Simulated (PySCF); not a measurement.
# C5H10OSi: what the fields show

```xyz
17

C     1.9443    0.5501   -0.7269
C     0.7362    0.1682    0.1276
C    -0.2286    1.3193    0.2150
C    -1.5056    1.2115    0.5465
O    -2.1495    0.0556    0.8370
Si   -1.5158   -1.4332    0.5877
C     0.0590   -1.0966   -0.4185
H     1.6271    0.7917   -1.7397
H     2.4542    1.4158   -0.3086
H     2.6513   -0.2756   -0.7760
H     1.0936   -0.0491    1.1446
H     0.1669    2.3026    0.0146
H    -2.1628    2.0695    0.6107
H    -2.5441   -2.1514   -0.1559
H    -1.2067   -2.0146    1.8944
H     0.7687   -1.9225   -0.3947
H    -0.1953   -0.9295   -1.4676
```

Geometry: GFN2-xTB.

Level of theory: PBE0/pcSseg-1, SCF density, gas phase, non-relativistic in PySCF.

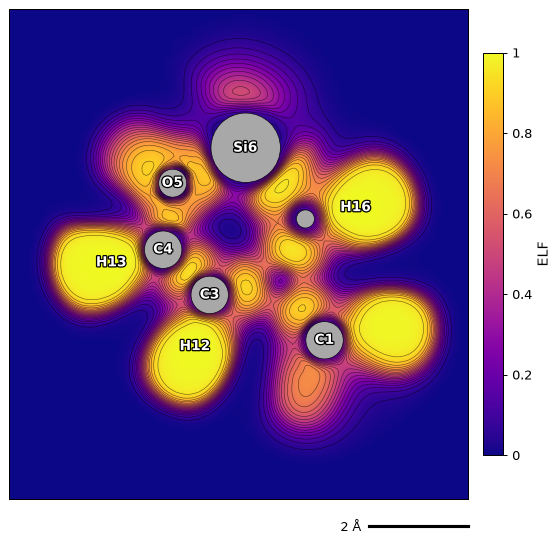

Figure 1. ELF on the plane of atoms C4, O5 and Si6. Grey discs cover the atomic cores.

What do the fields say about this system?

- Atoms in the plane: C, O, Si and H.
- C–C (1.32 Å): the ELF peaks at about 0.95 between the atoms; a multiple bond.
- C–O (1.35 Å): the ELF peaks at about 0.90 between the atoms; a shared but strongly polarised pair.
- Si–O (1.64 Å): the ELF peaks at about 0.85 between the atoms, as expected for a shared but strongly polarised pair.
- C–H (1.08 Å): the ELF climbs to about 1 towards the hydrogen, as it does in any bond to H: a covalent bond by its length.
- The ELF also peaks beside O5, away from the bonds: lone-pair regions.

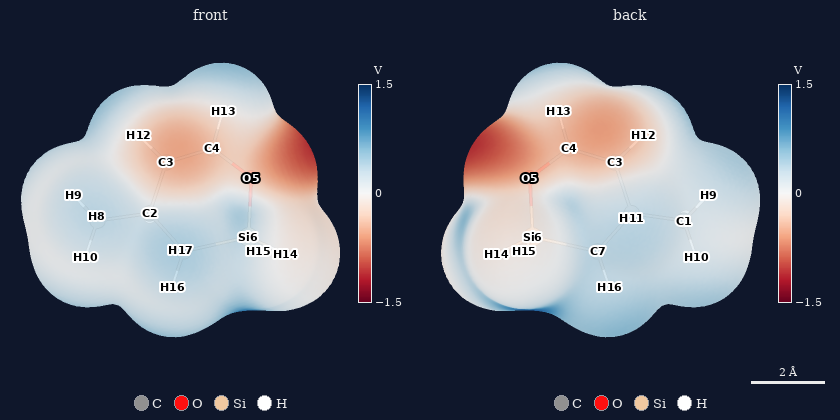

Figure 2. The electrostatic potential painted on the density surface at 0.001 e/bohr³, seen from the front and from behind; the colour scale runs from red (negative) to blue (positive).

Describe the electrostatic potential map.

The most negative region (about −1.1 V) lies over O5, the most positive (about +1.1 V) over Si6. O5 is a likely acceptor of a hydrogen bond.

How polar is the molecule by this calculation?

Its dipole moment is 1.34 D.

The PBE0/pcSseg-1 NMR shielding run behind this (17 atoms in its input) took 57 s of wall time on one thread of Arm Neoverse N1, with a peak memory of 0.81 GiB. The host was shared with other jobs, which can slow a run.
